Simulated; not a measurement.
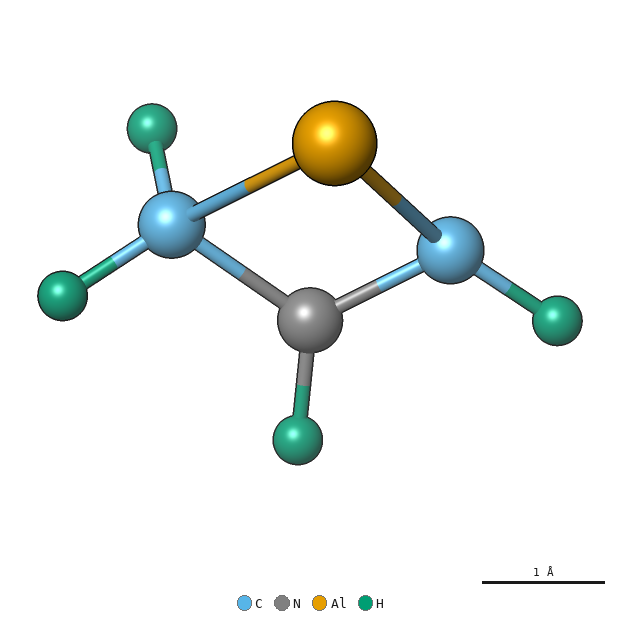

Ball-and-stick drawing of a structure. Every bond is drawn as one stick, whatever its order.

Computed geometry: PBE0-D4/def2-TZVP optimisation. No frequency run is at hand to confirm it as a minimum.

Identify the structure.

Formula C₂H₄AlN. This geometry has C1 symmetry. Coordination, clear cases only: 1 N trigonal planar; 1 Al bent.

More results for the same structure follow; atom numbers are the same in all pictures, views and colours differ.

## Dipole moment

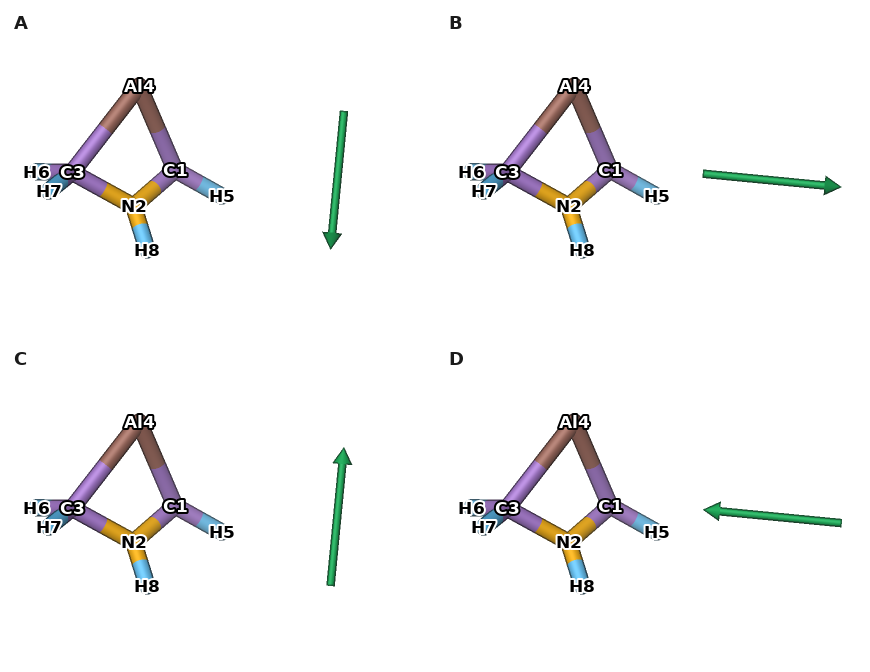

The same molecule four times, each with an arrow. No frequency run is at hand to confirm it as a minimum. Method: RKS PBE0-D4/def2-TZVP.

Which arrow points along the dipole moment, from the negative to the positive end?

Answer. A. The dipole moment is 3.17 D; it points from the side of Al4 to the side of H8 (the outermost atoms at the two ends).

## Charges

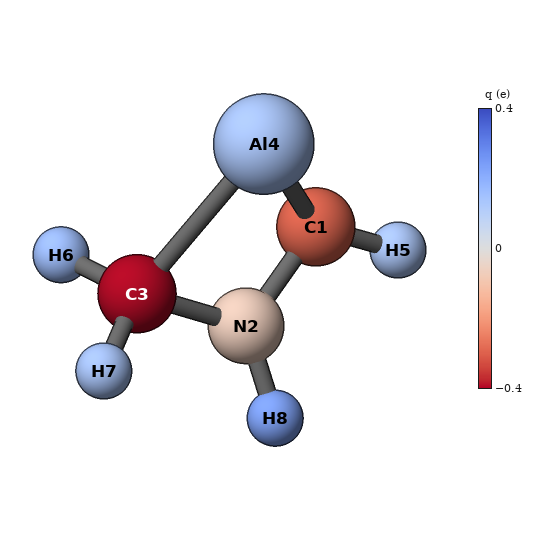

Atoms are coloured by their Mulliken charges. No frequency run is at hand to confirm it as a minimum. Properties computed with RKS PBE0-D4/def2-TZVP.

Give the Mulliken charges atom by atom.

```
atom  value (e)
  C1      −0.29
  N2      −0.06
  C3      −0.39
 Al4       0.12
  H5       0.12
  H6       0.15
  H7       0.13
  H8       0.22
```

## Electronic properties

No frequency run is at hand to confirm it as a minimum. Level of theory: RKS PBE0-D4/def2-TZVPP.

Computed properties:

- HOMO energy (Kohn–Sham orbital): −5.00 eV
- LUMO energy (Kohn–Sham orbital): −1.56 eV
- HOMO–LUMO gap: 3.44 eV
- dispersion correction: −12.9 kJ/mol

Mulliken values depend strongly on the basis set and can even reverse the polarity of a bond.

Wall-clock times with 8 atoms in the input: PBE0-D4/def2-TZVPP, 2.4 s; PBE0-D4/def2-TZVP, 20 s. They ran on 2 threads of Arm Neoverse V2. Launch command: `dft run in.yaml --threads 2 --pin off --events-out ev --progress --plain --max-ram 4352MiB`. This isn't a like-for-like benchmark. The hosts were shared, so the times are rough. The program was a development build.
